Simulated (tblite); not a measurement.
# TiBrF$_{3}$: energy and gradient calculation

TiBrF$_{3}$, multiplicity 3, SMILES [F][Ti]([F])([F])[Br], computed with GFN2-xTB, R-SCC (tblite 0.8.0).

The geometry is that of the parent species in another charge or spin state. The geometry comes from this level: PBE0-D4/def2-TZVP.

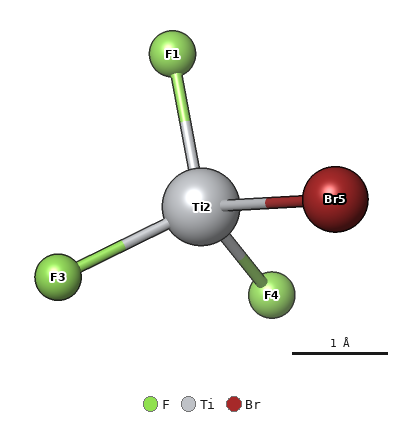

The input geometry (ball-and-stick view, seen at a tilt; atoms are numbered from 1 in the order of the input). Sticks mark near contacts. Bond lengths as drawn: Br–Ti 2.33 Å and F–Ti 1.74 Å.

## Input (xtb_job.py)
```python
"""GFN2-xTB energy and gradient"""
import json
import numpy as np
from tblite.interface import Calculator
from tblite.interface import symbols_to_numbers

geometry = """
F     -0.926600    -0.519700     1.416400
Ti     0.020100    -0.127900     0.015300
F      1.684400    -0.514000     0.321300
F     -0.544900    -1.057700    -1.337100
Br    -0.183000     2.145600    -0.457100
"""
lines = [l.split() for l in geometry.strip().splitlines()]
symbols = [l[0] for l in lines]
numbers = np.array(symbols_to_numbers(symbols))
positions = np.array([l[1:4] for l in lines], float) / 0.52917721

tb = Calculator("GFN2-xTB", numbers, positions, charge=0, uhf=2)
tb.set("verbosity", 0)
tb.set("accuracy", 0.1)
result = tb.singlepoint()

print(f"Total energy: {result.get('energy'):.8f} Eh")
eps = np.atleast_2d(result.get("orbital-energies")) * 27.211386
occ = np.atleast_2d(result.get("orbital-occupations"))
filled = occ.sum(axis=0) if eps.shape[0] == 1 else occ[0]
homo = np.nonzero(filled > 0.5)[0].max()
print("  MO   occupation   energy/eV")
for i in range(max(0, homo - 4), min(eps.shape[1], homo + 5)):
    print(f"{i + 1:4d} {filled[i]:10.4f} {eps[0, i]:12.4f}")
mu = result.get("dipole") * 2.541746
print(f"|mu|: {np.linalg.norm(mu):.4f} D, components " + " ".join(f"{c:.4f}" for c in mu))
q = result.get("charges")
g = result.get("gradient")
print("atom     charge      dE/dx        dE/dy        dE/dz   (Eh/bohr)")
for i, s in enumerate(symbols):
    print(f"{s:<2}{i + 1:<3} {q[i]:9.4f} {g[i, 0]:12.7f} {g[i, 1]:12.7f} {g[i, 2]:12.7f}")
print(f"gradient norm {np.linalg.norm(g):.6f} Eh/bohr")
out = {k: np.asarray(result.get(k)).tolist() for k in ("energy", "gradient", "charges", "dipole", "orbital-energies", "orbital-occupations")}
out.update(symbols=symbols, positions=(positions * 0.529177210903).tolist())
json.dump(out, open("results.json", "w"))
```

Machine: 1 thread of Intel Xeon @ 2.70GHz, 189 GiB of memory available, shared host.

Command:
```bash
python xtb_job.py
```

## Log
```
Total energy: -20.07641269 Eh
  MO   occupation   energy/eV
  13     1.9610     -14.1482
  14     1.6811     -14.0850
  15     1.6811     -14.0850
  16     1.6811     -14.0850
  17     0.5002      -8.2545
  18     0.4998      -8.2544
  19     0.0000      -7.8094
  20     0.0000      -6.8476
  21     0.0000      -6.8473
|mu|: 1.4645 D, components -0.1278 1.4284 -0.2965
atom     charge      dE/dx        dE/dy        dE/dz   (Eh/bohr)
F 1     -0.3364    0.0108088   -0.0015699   -0.0140144
Ti2      0.8725   -0.0021263    0.0239684   -0.0049892
F 3     -0.3364   -0.0175873   -0.0016252   -0.0021191
F 4     -0.3364    0.0066653    0.0042849    0.0159167
Br5      0.1366    0.0022395   -0.0250582    0.0052060
gradient norm 0.047034 Eh/bohr
```

## Results in brief

| quantity | value |
| --- | --- |
| outcome | converged |
| total energy | −20.076413 hartree |
| basis functions | 30 |
| largest force | 1.321 eV/Å |
| dipole moment | 1.46 D |
| peak memory | 0.067 GiB |

## Remarks

The record of the run, not the program, notes: no spin polarisation.

Cost: the tblite run behind this (5 atoms in its input) took 0.21 s of wall time on one thread of Intel Xeon at 2.7 GHz. The machine was shared with other jobs.
